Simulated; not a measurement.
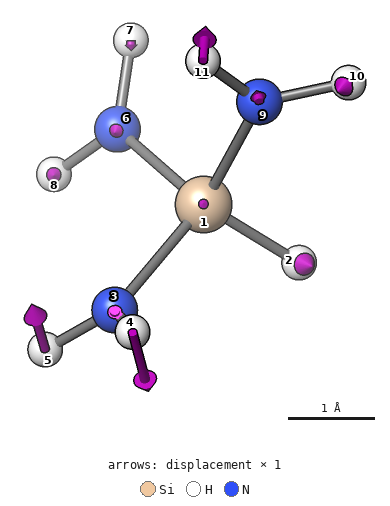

This is a relaxation of SiN₃H₇. The starting structure is drawn; purple arrows show the displacements, at their true length. The two geometries are superimposed by the best rigid fit.

A ball-and-stick model, seen from a free direction.

The run prepares the start of a later molecular dynamics calculation, from a guessed geometry.

Computed with RKS PBE-D4/6-31G.

The input:
```yaml
crystal:
  periodic: [false, false, false]
  atoms:
    - { symbol: Si, position_ang: [0.0, 0.0, 0.0] }
    - { symbol: H, position_ang: [0.0, 0.0, 1.46] }
    - { symbol: "N", position_ang: [1.7163, 0.0, -0.6061] }
    - { symbol: H, position_ang: [2.2145, -0.918, -0.7868] }
    - { symbol: H, position_ang: [2.2175, 0.918, -0.7783] }
    - { symbol: "N", position_ang: [-0.8572, 1.4851, -0.6061] }
    - { symbol: H, position_ang: [-1.8773, 1.43, -0.8888] }
    - { symbol: H, position_ang: [-0.3367, 2.4058, -0.6766] }
    - { symbol: "N", position_ang: [-0.8572, -1.4851, -0.6061] }
    - { symbol: H, position_ang: [-1.3922, -2.1014, 0.0704] }
    - { symbol: H, position_ang: [-0.8219, -1.7344, -1.6357] }
basis:
  gaussian: { orbitals: "6-31G" }
hamiltonian:
  xc: pbe
  dispersion: d4
relax:
  f_tol: 0.02
  max_steps: 40
```

Command:
```bash
dft run input.yaml --threads 1 --pin off --max-ram 2048MiB --backend cpu --events-out ev --progress --plain --runs-dir out
```

> Which element moves most?

Hydrogen: up to 1.15 Å, against 0.19 Å for nitrogen.

> What did the optimiser do to the structure, and how much energy did it gain?

Over 9 geometry steps the energy falls by 0.678 eV. Largest force component: 2.1 eV/Å at the start, 0.0098 eV/Å at the end. H4 moves most after the best rigid fit: 1.15 Å. By element the largest moves are H 1.15 Å, N 0.19 Å, Si 0.08 Å. Some distances before and after: Si1–H2 1.460 → 1.522 Å, Si1–N6 1.819 → 1.764 Å, Si1–N3 1.820 → 1.769 Å, N3–H4 1.060 → 1.016 Å. Among the angles between lasting bonds that change: N3–Si1–N9 109.5° → 123.6°, H2–Si1–N6 109.5° → 122.5°, H2–Si1–N3 109.5° → 102.6°. Among other motions, groups turn about Si1–N3 by about 75°, Si1–N9 by about 25°.

Limits of the set-up: the basis has no polarisation functions, which atoms past neon need.

Timing: the PBE-D4/6-31G relaxation behind this (11 atoms in its input) needed 12 s on one thread of AMD EPYC 9R45 (Zen 5), with a peak memory of 0.14 GiB. The host was shared, and the program was a development build.
